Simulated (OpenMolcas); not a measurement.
# CH3F2Si (SMILES C[Si](F)F): a chain of runs, part 3 of 4

OpenMolcas 26.06. Earlier steps stand in the parts before.

**5. The energy along one coordinate at SC-NEVPT2(3,3)/ANO-RCC-VDZP (DKH2, RICD fitting, pt2 variant SC-NEVPT2) (run 4)**

Contents of step4.input:

```
* CH3F2Si NEVPT2
>>> EXPORT MOLCAS_PRINT=2
>>> COPY $CurrDir/step2.RasOrb $Project.RasOrb
>>> ForEach K in (1, 2, 3, 4, 5, 6, 7, 8, 9)

&GATEWAY
 Coord
 $CurrDir/point$K.xyz
 Basis
 ANO-RCC-VDZP
 Group
 NoSym
 RICD

&SEWARD

&RASSCF
 FileOrb
 $Project.RasOrb
 Spin
 2
 Nactel
 3 0 0
 Inactive
 19
 Ras2
 3
 OrbListing
 Nothing

&CASPT2
 SC-NEVPT2
 Frozen
 8
>>> EndDo
```

Launch:

```
$ export MOLCAS_MEM=1860
$ pymolcas step4.input > step4.log
```

Log:

```text
--- Start Module: gateway ---

                                              &GATEWAY

                       available to each process: 1.9 GB of memory, 1 thread

++    Symmetry information:
      ---------------------

                    Character Table for C1

                             E
                    a        1  x, y, xy, Rz, z, xz, Ry, yz, Rx, I
--

++    Basis set information:
      ----------------------

      Basis set label: C.ANO-RCC...3S2P1D.

      Electronic valence basis set:
      ------------------
      Associated Effective Charge   6.000000 au
      Associated Actual Charge      6.000000 au
      Nuclear Model: Point charge

      Shell  nPrim  nBasis  Cartesian Spherical Contaminant
         s      14       3        X
         p       9       2        X
         d       4       1                 X

      Basis set label: SI.ANO-RCC...4S3P1D.

      Electronic valence basis set:
      ------------------
      Associated Effective Charge  14.000000 au
      Associated Actual Charge     14.000000 au
      Nuclear Model: Point charge

      Shell  nPrim  nBasis  Cartesian Spherical Contaminant
         s      17       4        X
         p      12       3        X
         d       5       1                 X

      Basis set label: F.ANO-RCC...3S2P1D.

      Electronic valence basis set:
      ------------------
      Associated Effective Charge   9.000000 au
      Associated Actual Charge      9.000000 au
      Nuclear Model: Point charge

      Shell  nPrim  nBasis  Cartesian Spherical Contaminant
         s      14       3        X
         p       9       2        X
         d       4       1                 X

      Basis set label: H.ANO-RCC...2S1P.

      Electronic valence basis set:
      ------------------
      Associated Effective Charge   1.000000 au
      Associated Actual Charge      1.000000 au
      Nuclear Model: Point charge

      Shell  nPrim  nBasis  Cartesian Spherical Contaminant
         s       8       2        X
         p       4       1        X
--

++    Molecular structure info:
      -------------------------

                    ************************************************
                    **** Cartesian Coordinates / bohr, angstrom ****
                    ************************************************

     Center  Label                x              y              z                     x              y              z
        1      C1              -0.568227       1.408745      -0.609480             -0.300693       0.745476      -0.322523
        2      SI2              1.433559      -1.462504      -0.283502              0.758607      -0.773924      -0.150023
        3      F3               1.985926      -1.929645       2.648030              1.050907      -1.021124       1.401277
        4      F4              -0.146252      -3.855654      -1.229310             -0.077393      -2.040324      -0.650523
        5      H5              -1.018940       1.689037      -2.387669             -0.539200       0.893800      -1.263500
        6      H6               0.427469       3.069248       0.099734              0.226207       1.624176       0.052777
        7      H7              -2.298461       1.139082       0.490718             -1.216293       0.602776       0.259677

                    ***************************************
                    *    InterNuclear Distances / bohr    *
                    ***************************************

               1 C1            2 SI2           3 F3            4 F4            5 H5            6 H6
    1 C1       0.000000
    2 SI2      3.515322        0.000000
    3 F3       5.317887        3.019472        0.000000
    4 F4       5.317532        3.019523        4.825915        0.000000
    5 H5       1.855710        4.513811        6.890743        5.731228        0.000000
    6 H6       2.061957        4.657882        5.823360        7.074586        3.191278        0.000000
    7 H7       2.068058        4.614720        5.694475        5.704199        3.197614        3.362901

               7 H7
    7 H7       0.000000

                    *******************************************
                    *    InterNuclear Distances / angstrom    *
                    *******************************************

               1 C1            2 SI2           3 F3            4 F4            5 H5            6 H6
    1 C1       0.000000
    2 SI2      1.860228        0.000000
    3 F3       2.814105        1.597836        0.000000
    4 F4       2.813917        1.597863        2.553764        0.000000
    5 H5       0.982000        2.388606        3.646424        3.032835        0.000000
    6 H6       1.091140        2.464845        3.081590        3.743710        1.688752        0.000000
    7 H7       1.094369        2.442005        3.013386        3.018532        1.692105        1.779571

               7 H7
    7 H7       0.000000

                    **************************************
                    *    Valence Bond Angles / degree    *
                    **************************************
                          Atom centers                 Phi
                      5 H5       1 C1       6 H6       108.98
                      5 H5       1 C1       7 H7       109.04
                      6 H6       1 C1       7 H7       109.03
--

            Nuclear Potential Energy            172.40809956 au

--- Stop Module: gateway /rc=_RC_ALL_IS_WELL_ ---

--- Start Module: seward ---

                                              &SEWARD

                       available to each process: 1.9 GB of memory, 1 thread

[... 123 lines left out ...]
                                         RASSCF iterations: Energy and convergence statistics
[... 22 lines left out ...]
      conf/sym  111     Coeff  Weight
[... 24 lines left out ...]
      Final state energy(ies):
[... 103 lines left out ...]
      Spin density orbitals for root   1 are written to the SPDORB.1 file
[... 93 lines left out ...]
      Reference energy:        -528.4139227534
[... 16 lines left out ...]
      Total energy:            -529.0091635758
[... 295 lines left out ...]
      Convergence after 11 iterations
[... 16 lines left out ...]
      Natural orbitals and occupation numbers for root  1
[... 23 lines left out ...]
::    RASSCF root number  1 Total energy:   -528.42507782
[... 112 lines left out ...]
 ###    WARNING: User changed nr of frozen orbitals.                         ###
[... 84 lines left out ...]
      Total energy:            -529.0203659007
[... 15 lines left out ...]
      Reference weight:           0.85771
[... 301 lines left out ...]
      Note: transformation to natural orbitals
[... 12 lines left out ...]
      *                                                    Final results                                                     *
[... 20 lines left out ...]
      Von Neumann Entropy (Root   1) =  0.59352
[... 157 lines left out ...]
      Imaginary shift                            0.00
[... 40 lines left out ...]
      Reference weight:           0.85675
[... 27 lines left out ...]
::    SC-NEVPT2 Root  1     Total energy:   -529.01521673
[... 290 lines left out ...]
      printout of CI-coefficients larger than  0.05 for root  1
[... 12 lines left out ...]
++    Final optimization conditions:
[... 46 lines left out ...]
      Dipole Moment (debye):
[... 146 lines left out ...]
 Compute H0 matrices for state    1
[... 29 lines left out ...]
  FINAL SC-NEVPT2 RESULT:
[... 222 lines left out ...]
      Nuclear repulsion energy =  170.25269110
[... 89 lines left out ...]
      energy=    -528.366562
[... 15 lines left out ...]
      RASSCF energy for state  1                   -528.36656165
[... 112 lines left out ...]
      Natural orbitals for root   1 are written to the RASORB.1 file
[... 92 lines left out ...]
  FINAL PC-NEVPT2 RESULT:
[... 15 lines left out ...]
      Reference energy:        -528.3665616523
[... 286 lines left out ...]
                                         RASSCF iterations: Energy and convergence statistics
[... 22 lines left out ...]
      conf/sym  111     Coeff  Weight
[... 24 lines left out ...]
      Final state energy(ies):
[... 103 lines left out ...]
      Spin density orbitals for root   1 are written to the SPDORB.1 file
[... 93 lines left out ...]
      Reference energy:        -528.3273853635
[... 16 lines left out ...]
      Total energy:            -528.9157897169
[... 293 lines left out ...]
      Convergence after 11 iterations
[... 16 lines left out ...]
      Natural orbitals and occupation numbers for root  1
[... 23 lines left out ...]
::    RASSCF root number  1 Total energy:   -528.29402142
[... 112 lines left out ...]
 ###    WARNING: User changed nr of frozen orbitals.                         ###
[... 84 lines left out ...]
      Total energy:            -528.8792282468
[... 15 lines left out ...]
      Reference weight:           0.85714
[... 299 lines left out ...]
      Note: transformation to natural orbitals
[... 14 lines left out ...]
      *                                                    Final results                                                     *
[... 20 lines left out ...]
      Von Neumann Entropy (Root   1) =  1.33885
[... 157 lines left out ...]
      Imaginary shift                            0.00
[... 40 lines left out ...]
      Reference weight:           0.85802
[... 27 lines left out ...]
::    SC-NEVPT2 Root  1     Total energy:   -528.85335422
[... 288 lines left out ...]
      printout of CI-coefficients larger than  0.05 for root  1
[... 14 lines left out ...]
++    Final optimization conditions:
[... 46 lines left out ...]
      Dipole Moment (debye):
[... 11 lines left out ...]
      Mulliken spin population analysis for root number:  1
      ---------------------------------------------------

++    Molecular charges:
      ------------------

      Mulliken spin population per centre
      ---------------------------

                C1      SI2     F3      F4      H5      H6      H7
      Total    0.4824  0.7933  0.0049  0.0035 -0.3057  0.0062  0.0154

      Total electronic spin=    1.000000
--

      LoProp population analysis for root number:  1
      -----------------------------------------------

++    LoProp analysis:
      ----------------

++    Static properties:
      ------------------

      LoProp Charges per center

                   C1       SI2      F3       F4       H5       H6       H7
      Nuclear      6.0000  14.0000   9.0000   9.0000   1.0000   1.0000   1.0000
      Electronic  -6.4447 -12.7218  -9.5405  -9.5414  -1.0008  -0.8740  -0.8768

      Total       -0.4447   1.2782  -0.5405  -0.5414  -0.0008   0.1260   0.1232
--

      Natural Bond Order analysis for root number:  1

++    Natural Bond Order analysis
      ---------------------------
      Based on LoProp computed density
      -------------------------------------------------------------------------------------
      Atom A       Atom B       Bond Order
      -------------------------------------------------------------------------------------
      NBO located      0.997 non-bonded electrons on atom C1
      NBO located      0.992 non-bonded electrons on atom SI2
      NBO located      1.000 non-bonded electrons on atom SI2
      NBO located      1.000 non-bonded electrons on atom SI2
      NBO located      0.999 non-bonded electrons on atom SI2
      NBO located      0.998 non-bonded electrons on atom SI2
      NBO located      1.000 non-bonded electrons on atom F3
      NBO located      0.998 non-bonded electrons on atom F3
      NBO located      0.990 non-bonded electrons on atom F3
      NBO located      1.000 non-bonded electrons on atom F4
      NBO located      1.009 non-bonded electrons on atom F4
      The remaining   11.033 electrons are to be considered as diffuse
--

--

      Average orbitals are written to the RASORB file
      Natural orbitals for root   1 are written to the RASORB.1 file
      Spin density orbitals for root   1 are written to the SPDORB.1 file

--- Stop Module: rasscf /rc=_RC_ALL_IS_WELL_ ---
--- Module rasscf spent 1 second ---

--- Start Module: caspt2 ---

                                              &CASPT2

                       available to each process: 1.9 GB of memory, 1 thread

 ###############################################################################
 ###    WARNING: User changed nr of frozen orbitals.                         ###
 ###############################################################################

++    Wave function specifications:
      -----------------------------

      Number of closed shell electrons          22
      Number of electrons in active shells       3
      Max number of holes in RAS1 space          0
      Max number of electrons in RAS3 space      0
      Number of inactive orbitals               11
      Number of active orbitals                  3
      Number of secondary orbitals              53
      Spin quantum number                      0.5
      State symmetry                             1
      Number of CSFs                             8
      Number of CASSCF root(s) available         1
      NEVPT2 state passed to geometry opt.       1
      A file JOBMIX will be created
      This is a CASSCF or RASSCF reference function
--

++    Orbital specifications:
      -----------------------

      Symmetry species                           1
                                                 a
      Frozen orbitals                            8
      Inactive orbitals                         11
      Active orbitals                            3
      Secondary orbitals                        53
      Deleted orbitals                           0
      Number of basis functions                 75
--

++    NEVPT2 specifications:
      ----------------------

      Type of calculation                        SS-NEVPT2
      Internal contraction for energies          partially and strongly contracted
                                                 (PC-NEVPT2 and SC-NEVPT2)
      Denominator threshold for SC-NEVPT2        1.00E-09
      Fock operator                              state-specific
      0th-order Hamiltonian                      DYALL
      IPEA shift                                 0.00
      Real shift                                 0.00
      Imaginary shift                            0.00
      The input orbitals will be transformed to quasi-canonical
--

--------------------------------------------------------------------------------
 Estimated memory requirements:
  POLY3 :                   250248
  RHS:                      456848
  SIGMA :                   438892
  PRPCTL:                        0
 Available workspace:    232486572

++ NEVPT2 computation for group   1

********************************************************************************
 Multi-State initialization phase begins for group   1
--------------------------------------------------------------------------------
********************************************************************************
 Compute H0 matrices for state    1
--------------------------------------------------------------------------------
--------------------------------------------------------------------------------
 H0 matrices have been computed.

********************************************************************************
  NEVPT2 EQUATION SOLUTION
--------------------------------------------------------------------------------

  Total nr of NEVPT2 parameters:
   Before reduction:      307675
   After  reduction:      300866

 Variance of |WF0>:       2.5480828407
-----------------------------------------------------------------------------------------------------------------------------

  FINAL PC-NEVPT2 RESULT:

      Reference energy:        -528.2623137072
      E2 (Non-variational):      -0.5803506875
      E2 (Variational):          -0.5803506875
      Total energy:            -528.8426643947
      Residual norm:              0.0000000000
      Reference weight:           0.85872

      Contributions to the PC-NEVPT2 correlation energy
      Active & Virtual Only:         -0.0010432655
      One Inactive Excited:          -0.0563446612
      Two Inactive Excited:          -0.5229627608

  FINAL SC-NEVPT2 RESULT:

      Reference energy:        -528.2623137072
      E2 (Non-variational):      -0.5802930895
      E2 (Variational):          -0.5802930895
      Total energy:            -528.8426067968
      Residual norm:              0.0000000000
      Reference weight:           0.85882

      Contributions to the SC-NEVPT2 correlation energy
      Active & Virtual only:         -0.0010423176
      One Inactive Excited:          -0.0562884492
      Two Inactive Excited:          -0.5229623228

   (Skip denominator check etc. with SC-NEVPT2 wavefunction)

   (Skipping property calculation,
    use PROP keyword to activate)
--

  Total SC-NEVPT2 energies:
::    SC-NEVPT2 Root  1     Total energy:   -528.84260680

  A NEW JOBIPH FILE NAMED 'JOBMIX' IS PREPARED.
********************************************************************************
--- Stop Module: caspt2 /rc=_RC_ALL_IS_WELL_ ---

>>> END FOREACH

.##################.
.# Happy landing! #.
.##################.

    Timing: Wall=48.26 User=44.48 System=3.67
```

Run time: 49 s. Hardware: 1 thread of Intel Xeon Platinum 8375C at 2.90GHz (Ice Lake), shared host; peak memory 0.086 GiB.

The scan, from its lowest point:

```tsv
H5–C1 (Å)	energy (kJ/mol)
0.982	28.4
1.091	0.0
1.200	12.5
1.364	68.1
1.582	163.0
1.855	273.6
2.182	369.9
2.619	437.5
3.273	465.7
```

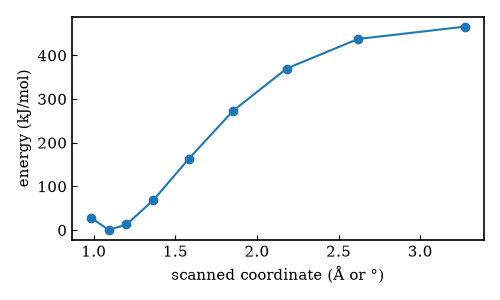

Energy along the scan.

[end of part 3 of 4]
